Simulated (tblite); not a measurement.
## Geometry relaxation, with input and output: C3H13FSi4 (part 1 of 4)

System: C3H13FSi4.
Method: GFN2-xTB geometry optimisation, gas phase (tblite 0.8.0).

It belongs to a series of runs on one base structure; here: C replaced by Si.

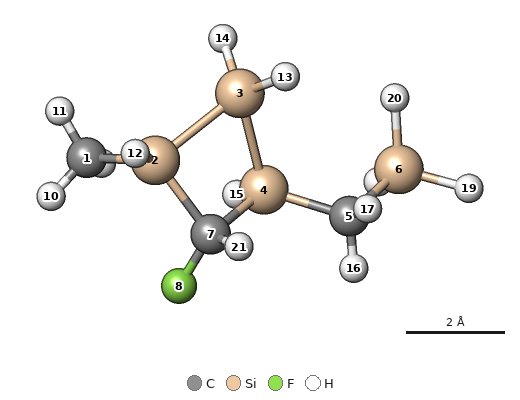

Figure 1. The input geometry (ball-and-stick view, seen at a tilt; atoms are numbered from 1 in the order of the input).

## Input
```
{"job": {"kind": "relax", "xc": "GFN2-xTB", "basis": "xTB"}, "charge": 0, "multiplicity": 1}
C     -3.148700     0.515300    -0.872600
Si    -2.157900    -0.512300     0.249900
Si    -0.588000     0.648200     1.428300
Si     0.504300     0.015800    -0.469100
C      2.186000    -0.671100    -0.184600
Si     3.335700     0.748500     0.074700
C     -0.750600    -1.429800    -0.662900
F     -1.032800    -1.702700    -1.945100
H     -2.538900     1.164300    -1.503100
H     -3.767200    -0.104500    -1.534700
H     -3.849200     1.160500    -0.317400
H     -2.989100    -1.417100     1.108600
H     -0.098100    -0.029800     2.658000
H     -0.832700     2.114500     1.550400
H      0.401700     1.010000    -1.563700
H      2.508200    -1.249600    -1.049300
H      2.212100    -1.344800     0.670100
H      3.386700     1.637200    -1.106400
H      4.709100     0.238600     0.333400
H      2.930200     1.541000     1.270100
H     -0.429600    -2.315200    -0.103900
```

The first line tells a small driver script what to run in tblite; the rest is the geometry in Å.

Hardware: 1 CPU thread, shared host.

Run as:
```bash
OMP_NUM_THREADS=1 python <driver script> task.json out
```

## What the program printed
```
step      E/eV     max force
  0    -669.37599    2.650
  1    -669.60406    1.171
  2    -669.67747    0.730
  3    -669.73887    0.832
  4    -669.79711    0.587
  5    -669.84151    0.447
  6    -669.87363    0.416
  7    -669.90275    0.411
  8    -669.92932    0.382
  9    -669.95249    0.313
 10    -669.96976    0.257
 11    -669.98051    0.308
 12    -669.98776    0.250
 13    -669.99406    0.177
 14    -669.99968    0.172
 15    -670.00536    0.204
 16    -670.01106    0.229
 17    -670.01597    0.172
 18    -670.01977    0.156
 19    -670.02310    0.168
 20    -670.02622    0.138
 21    -670.02857    0.109
 22    -670.03002    0.083
 23    -670.03103    0.064
 24    -670.03212    0.075
 25    -670.03362    0.102
 26    -670.03529    0.102
 27    -670.03661    0.078
 28    -670.03756    0.059
 29    -670.03851    0.076
 30    -670.03975    0.103
 31    -670.04123    0.120
 32    -670.04262    0.115
 33    -670.04367    0.096
 34    -670.04449    0.082
 35    -670.04528    0.080
 36    -670.04605    0.090
 37    -670.04676    0.097
 38    -670.04737    0.087
 39    -670.04790    0.067
 40    -670.04843    0.082
 41    -670.04907    0.095
 42    -670.04991    0.079
 43    -670.05101    0.082
 44    -670.05222    0.078
 45    -670.05332    0.084
 46    -670.05425    0.087
 47    -670.05521    0.088
 48    -670.05639    0.100
 49    -670.05775    0.097
 50    -670.05906    0.124
 51    -670.06016    0.110
 52    -670.06116    0.085
 53    -670.06224    0.108
 54    -670.06334    0.092
 55    -670.06431    0.086
 56    -670.06509    0.057
 57    -670.06580    0.073
 58    -670.06658    0.085
 59    -670.06743    0.078
 60    -670.06821    0.067
 61    -670.06880    0.045
 62    -670.06932    0.058
 63    -670.06991    0.068
 64    -670.07064    0.074
 65    -670.07150    0.067
 66    -670.07243    0.065
 67    -670.07338    0.061
 68    -670.07433    0.070
 69    -670.07516    0.068
 70    -670.07575    0.073
 71    -670.07643    0.064
 72    -670.07724    0.063
 73    -670.07813    0.068
 74    -670.07888    0.077
 75    -670.07958    0.084
 76    -670.08013    0.061
 77    -670.08065    0.053
 78    -670.08125    0.060
 79    -670.08203    0.081
 80    -670.08291    0.095
 81    -670.08368    0.076
 82    -670.08421    0.049
 83    -670.08454    0.036
 84    -670.08479    0.028
 85    -670.08504    0.038
 86    -670.08534    0.049
 87    -670.08571    0.058
 88    -670.08612    0.054
 89    -670.08647    0.036
 90    -670.08677    0.036
 91    -670.08703    0.042
 92    -670.08737    0.044
 93    -670.08770    0.036
 94    -670.08796    0.025
 95    -670.08810    0.026
 96    -670.08820    0.025
 97    -670.08835    0.027
 98    -670.08854    0.030
 99    -670.08871    0.024
100    -670.08881    0.020
101    -670.08887    0.018
102    -670.08896    0.024
103    -670.08912    0.038
104    -670.08938    0.046
105    -670.08970    0.037
106    -670.08996    0.036
107    -670.09016    0.027
108    -670.09035    0.036
109    -670.09062    0.039
110    -670.09100    0.050
111    -670.09149    0.036
112    -670.09213    0.053
113    -670.09247    0.058
114    -670.09295    0.052
115    -670.09345    0.048
116    -670.09404    0.049
117    -670.09460    0.050
118    -670.09523    0.059
119    -670.09588    0.054
120    -670.09646    0.042
121    -670.09658    0.067
122    -670.09707    0.038
123    -670.09722    0.028
124    -670.09751    0.027
125    -670.09770    0.033
126    -670.09804    0.036
127    -670.09826    0.034
128    -670.09845    0.035
129    -670.09863    0.026
130    -670.09884    0.025
131    -670.09902    0.023
132    -670.09913    0.023
133    -670.09922    0.021
134    -670.09933    0.028
135    -670.09949    0.032
136    -670.09971    0.031
137    -670.09996    0.034
138    -670.10020    0.033
139    -670.10045    0.035
140    -670.10077    0.044
141    -670.10110    0.044
142    -670.10144    0.043
143    -670.10171    0.037
144    -670.10202    0.034
145    -670.10221    0.036
146    -670.10258    0.043
147    -670.10292    0.049
148    -670.10337    0.040
149    -670.10389    0.041
150    -670.10452    0.049
151    -670.10508    0.044
152    -670.10539    0.051
153    -670.10529    0.074
154    -670.10577    0.034
155    -670.10590    0.026
156    -670.10606    0.024
157    -670.10623    0.025
158    -670.10636    0.032
159    -670.10654    0.028
160    -670.10667    0.025
161    -670.10674    0.014
162    -670.10678    0.014
163    -670.10682    0.014
164    -670.10688    0.019
165    -670.10695    0.021
166    -670.10701    0.015
167    -670.10705    0.015
168    -670.10709    0.016
169    -670.10713    0.023
170    -670.10718    0.025
171    -670.10723    0.017
172    -670.10728    0.016
173    -670.10734    0.017
174    -670.10741    0.021
175    -670.10748    0.020
176    -670.10755    0.016
177    -670.10761    0.020
178    -670.10767    0.025
179    -670.10773    0.026
180    -670.10779    0.026
181    -670.10784    0.028
182    -670.10789    0.023
183    -670.10793    0.016
184    -670.10797    0.013
185    -670.10800    0.016
186    -670.10802    0.013
187    -670.10804    0.013
188    -670.10806    0.011
189    -670.10808    0.016
190    -670.10810    0.017
191    -670.10812    0.012
192    -670.10813    0.010
193    -670.10814    0.007
```

## Trajectory as extended XYZ (Å, eV, eV/Å), 39 of the 194 frames kept, from step=0 to step=193
```
21
Properties=species:S:1:pos:R:3:forces:R:3 step=0 energy=-669.37599
C    -3.1487    0.5153   -0.8726   -1.5560   1.0530  -1.2240
Si   -2.1579   -0.5123    0.2499   -0.4220  -1.5190   2.1300
Si   -0.5880    0.6482    1.4283    0.0120   0.7770   0.7000
Si    0.5043    0.0158   -0.4691   -0.0010   0.4860  -0.3050
C     2.1860   -0.6711   -0.1846    0.6550  -0.8800  -0.3250
Si    3.3357    0.7485    0.0747    1.3100   1.0200   0.4860
C    -0.7506   -1.4298   -0.6629    0.1080   1.0660   1.1890
F    -1.0328   -1.7027   -1.9451   -0.2630  -0.9720  -1.5540
H    -2.5389    1.1643   -1.5031   -0.0820  -0.1220   0.0820
H    -3.7672   -0.1045   -1.5347    0.1790   0.2250   0.0710
H    -3.8492    1.1605   -0.3174    0.3350  -0.2600  -0.2110
H    -2.9891   -1.4171    1.1086    0.0190   0.0810  -0.4360
H    -0.0981   -0.0298    2.6580   -0.1500   0.4450  -0.1870
H    -0.8327    2.1145    1.5504    0.1620  -0.4480   0.3020
H     0.4017    1.0100   -1.5637    0.0530  -0.3620  -0.0090
H     2.5082   -1.2496   -1.0493    0.0940  -0.0930   0.0100
H     2.2121   -1.3448    0.6701   -0.0770   0.0120  -0.0190
H     3.3867    1.6372   -1.1064   -0.0630  -0.2010   0.2280
H     4.7091    0.2386    0.3334   -0.2880   0.1240  -0.0930
H     2.9302    1.5410    1.2701    0.0460  -0.2270  -0.3830
H    -0.4296   -2.3152   -0.1039   -0.0730  -0.2070  -0.4520
21
Properties=species:S:1:pos:R:3:forces:R:3 step=5 energy=-669.84151
C    -3.1948    0.5212   -0.8876   -0.0850  -0.0240   0.0940
Si   -2.2336   -0.5403    0.3664    0.0540  -0.1360  -0.3560
Si   -0.5940    0.6884    1.4504   -0.0760  -0.1200  -0.2550
Si    0.5433    0.0486   -0.4607   -0.0910  -0.2900  -0.1080
C     2.2662   -0.6765   -0.2052   -0.2060  -0.0560  -0.0710
Si    3.4243    0.7867    0.0985   -0.1020  -0.3010  -0.1020
C    -0.7819   -1.3723   -0.6587   -0.0170  -0.0540  -0.0070
F    -1.0426   -1.7806   -1.9735   -0.1440   0.2520   0.1460
H    -2.5446    1.1518   -1.4977   -0.0350  -0.1950   0.1920
H    -3.7846   -0.0921   -1.5673    0.0150   0.1000   0.0960
H    -3.8632    1.1747   -0.3330   -0.1160   0.0130  -0.1670
H    -3.0654   -1.4902    1.1030   -0.2040  -0.1390  -0.0910
H    -0.1086    0.0425    2.6652    0.0390   0.1810   0.2260
H    -0.8180    2.1113    1.6217   -0.0020   0.2210   0.2830
H     0.4127    0.9709   -1.5956    0.1120  -0.0940  -0.0830
H     2.5476   -1.2837   -1.0684    0.1530   0.1220   0.1610
H     2.2118   -1.3455    0.6608    0.1780   0.1230  -0.1710
H     3.3857    1.6286   -1.0888    0.0910   0.1240  -0.0720
H     4.7422    0.2444    0.3346    0.4390   0.0050   0.0820
H     2.9303    1.5340    1.2488    0.0190   0.0770   0.1010
H    -0.4418   -2.3047   -0.1822   -0.0220   0.1920   0.1030
21
Properties=species:S:1:pos:R:3:forces:R:3 step=10 energy=-669.96976
C    -3.2354    0.5084   -0.8658    0.0040  -0.0440  -0.0080
Si   -2.2819   -0.5886    0.3627   -0.0230   0.2120   0.1440
Si   -0.6193    0.7009    1.4300   -0.0650  -0.0070   0.0700
Si    0.5360    0.0175   -0.4864    0.0490   0.1400   0.1410
C     2.2759   -0.6738   -0.2309    0.1720   0.0430   0.0730
Si    3.4744    0.7587    0.0960    0.0370   0.0930  -0.0120
C    -0.8128   -1.3579   -0.6644   -0.0700  -0.1260  -0.0080
F    -1.0976   -1.7551   -1.9702   -0.0960   0.0770  -0.0050
H    -2.5406    1.1041   -1.4501    0.0640   0.0220   0.0280
H    -3.8090   -0.0766   -1.5738   -0.1020  -0.1020  -0.0350
H    -3.9149    1.1933   -0.3718   -0.0500  -0.0200   0.0790
H    -3.1536   -1.5582    1.0567    0.0260   0.0150  -0.1850
H    -0.1143    0.1472    2.7051   -0.0420   0.0760  -0.0990
H    -0.8070    2.1331    1.7320   -0.0260  -0.1430  -0.0410
H     0.4542    0.9162   -1.6400    0.0650  -0.0300  -0.1330
H     2.6172   -1.2835   -1.0641   -0.0140   0.0430  -0.0950
H     2.2579   -1.3333    0.6349    0.0110  -0.0470   0.0590
H     3.4189    1.6411   -1.0789    0.1490  -0.0640   0.0770
H     4.8409    0.2644    0.3498   -0.1880   0.1030  -0.0440
H     2.9520    1.5290    1.2397    0.1400  -0.1190  -0.0680
H    -0.4499   -2.2698   -0.1798   -0.0400  -0.1200   0.0610
21
Properties=species:S:1:pos:R:3:forces:R:3 step=15 energy=-670.00536
C    -3.2542    0.5007   -0.8638   -0.0210   0.0280   0.0020
Si   -2.2938   -0.5662    0.3767   -0.0440  -0.1990   0.0020
Si   -0.6389    0.7004    1.4302    0.0950   0.1030   0.0640
Si    0.5449    0.0223   -0.4744   -0.0470  -0.0640  -0.0880
C     2.2960   -0.6691   -0.2257   -0.0930  -0.0150  -0.0220
Si    3.4885    0.7601    0.0884    0.0630   0.0810   0.0380
C    -0.8263   -1.3626   -0.6500    0.0520   0.1090   0.0810
F    -1.1380   -1.7256   -1.9593   -0.0130   0.0130   0.0480
H    -2.5367    1.0911   -1.4278   -0.0880   0.0360  -0.0650
H    -3.8292   -0.0899   -1.5718    0.0450  -0.0030   0.0290
H    -3.9365    1.1859   -0.3704   -0.0140  -0.0130   0.0080
H    -3.1748   -1.5738    0.9968    0.0160   0.0320  -0.0570
H    -0.1215    0.1858    2.7059    0.0040  -0.0710   0.0320
H    -0.8179    2.1204    1.7515   -0.0800   0.0530  -0.0690
H     0.4863    0.8830   -1.6747    0.0470  -0.1180   0.0830
H     2.6285   -1.2626   -1.0761   -0.0390   0.0170  -0.0130
H     2.2808   -1.3373    0.6350    0.0450  -0.0230  -0.0050
H     3.4706    1.6423   -1.0743    0.0670   0.0450  -0.0740
H     4.8459    0.2891    0.3469    0.0810  -0.0410  -0.0040
H     2.9892    1.5098    1.2400    0.0190   0.0330   0.0810
H    -0.4720   -2.2870   -0.1727   -0.0940  -0.0030  -0.0690
21
Properties=species:S:1:pos:R:3:forces:R:3 step=20 energy=-670.02622
C    -3.2667    0.4973   -0.8566    0.0120   0.0020   0.0120
Si   -2.3023   -0.5705    0.3891    0.0190   0.1370  -0.0010
Si   -0.6323    0.7171    1.4389   -0.0580  -0.0500  -0.0360
Si    0.5440    0.0098   -0.4666    0.0530  -0.0320   0.0900
C     2.3046   -0.6589   -0.2223    0.0490   0.0350   0.0020
Si    3.5117    0.7758    0.0886   -0.0140  -0.0820  -0.0140
C    -0.8354   -1.3541   -0.6296   -0.0610  -0.0730  -0.0680
F    -1.1714   -1.6947   -1.9394    0.0100   0.0350  -0.0860
H    -2.5645    1.0954   -1.4323   -0.0540   0.0230  -0.0030
H    -3.8331   -0.1036   -1.5630    0.0150  -0.0070   0.0400
H    -3.9579    1.1751   -0.3641    0.0000  -0.0290  -0.0020
H    -3.1985   -1.5925    0.9425   -0.0420  -0.0500   0.0520
H    -0.1250    0.1915    2.7166    0.0030  -0.0090   0.0090
H    -0.8551    2.1346    1.7416   -0.0390   0.0440  -0.0390
H     0.5238    0.8269   -1.6874   -0.0170   0.0050  -0.0220
H     2.6227   -1.2400   -1.0888    0.0030   0.0370   0.0340
H     2.3114   -1.3436    0.6282    0.0370   0.0500  -0.0470
H     3.5321    1.6528   -1.0862   -0.0030  -0.0100   0.0570
H     4.8702    0.2940    0.3417    0.0270  -0.0420  -0.0020
H     3.0262    1.5065    1.2633    0.0250   0.0330  -0.0250
H    -0.5135   -2.3021   -0.1838    0.0360  -0.0170   0.0510
21
Properties=species:S:1:pos:R:3:forces:R:3 step=25 energy=-670.03362
C    -3.2707    0.4997   -0.8527   -0.0280   0.0000   0.0030
Si   -2.3068   -0.5606    0.3929    0.0100  -0.1000  -0.0180
Si   -0.6421    0.7182    1.4404    0.0150   0.0210   0.0170
Si    0.5467   -0.0020   -0.4538   -0.0630   0.0370  -0.0130
C     2.3128   -0.6502   -0.2215    0.0180  -0.0140   0.0100
Si    3.5258    0.7698    0.0913    0.0640   0.0610   0.0230
C    -0.8445   -1.3596   -0.6327    0.0150   0.0220   0.0110
F    -1.1750   -1.6782   -1.9509    0.0310  -0.0030   0.0370
H    -2.5873    1.1079   -1.4377    0.0110   0.0190   0.0040
H    -3.8310   -0.1142   -1.5496   -0.0320  -0.0270  -0.0240
H    -3.9690    1.1662   -0.3592   -0.0540   0.0230   0.0240
H    -3.2062   -1.5967    0.9373    0.0310   0.0590   0.0150
H    -0.1285    0.1911    2.7187   -0.0340   0.0430  -0.0260
H    -0.8788    2.1432    1.7212   -0.0050  -0.0520  -0.0240
H     0.5292    0.8049   -1.6856   -0.0220  -0.0020   0.0260
H     2.6244   -1.2244   -1.0911    0.0380  -0.0190  -0.0520
H     2.3340   -1.3373    0.6220    0.0150  -0.0440   0.0520
H     3.5504    1.6545   -1.0752    0.0020   0.0020   0.0110
H     4.8842    0.2794    0.3392   -0.0110  -0.0370   0.0010
H     3.0476    1.5146    1.2617    0.0330  -0.0010  -0.0200
H    -0.5242   -2.3095   -0.1842   -0.0350   0.0100  -0.0560
21
Properties=species:S:1:pos:R:3:forces:R:3 step=30 energy=-670.03975
C    -3.2884    0.5003   -0.8475   -0.0240  -0.0190  -0.0040
Si   -2.3106   -0.5659    0.3863   -0.0300   0.0590   0.0020
Si   -0.6541    0.7182    1.4374   -0.0070  -0.0110  -0.0270
Si    0.5494   -0.0061   -0.4398    0.0900  -0.0420  -0.0270
C     2.3283   -0.6468   -0.2180   -0.0110   0.0020   0.0020
Si    3.5532    0.7697    0.0963   -0.0390  -0.0330  -0.0170
C    -0.8487   -1.3579   -0.6345    0.0480  -0.0020  -0.0170
F    -1.1695   -1.6620   -1.9566   -0.0010   0.0150  -0.0570
H    -2.6128    1.1200   -1.4330   -0.0380  -0.0320   0.0320
H    -3.8404   -0.1272   -1.5419   -0.0190   0.0530  -0.0150
H    -3.9965    1.1579   -0.3503    0.0090  -0.0490  -0.0100
H    -3.2104   -1.5885    0.9424   -0.0020  -0.0100   0.0310
H    -0.1440    0.2112    2.7189   -0.0070   0.0130   0.0500
H    -0.9054    2.1395    1.6959   -0.0090   0.0360  -0.0040
H     0.5248    0.7854   -1.6799   -0.0100   0.0300   0.0120
H     2.6396   -1.2091   -1.1002   -0.0130   0.0110   0.0630
H     2.3635   -1.3406    0.6237   -0.0090   0.0040  -0.0540
H     3.5726    1.6607   -1.0629    0.0280   0.0090  -0.0330
H     4.9013    0.2497    0.3385   -0.0020  -0.0080   0.0010
H     3.0832    1.5264    1.2584    0.0250   0.0030   0.0440
H    -0.5441   -2.3177   -0.2024    0.0220  -0.0290   0.0290
```

Timing: the GFN2-xTB geometry optimisation behind this (21 atoms in its input) needed 3.7 s of wall time on one thread of Arm Neoverse N1, with a peak memory of 0.18 GiB. The machine was shared with other jobs, which can slow a run.
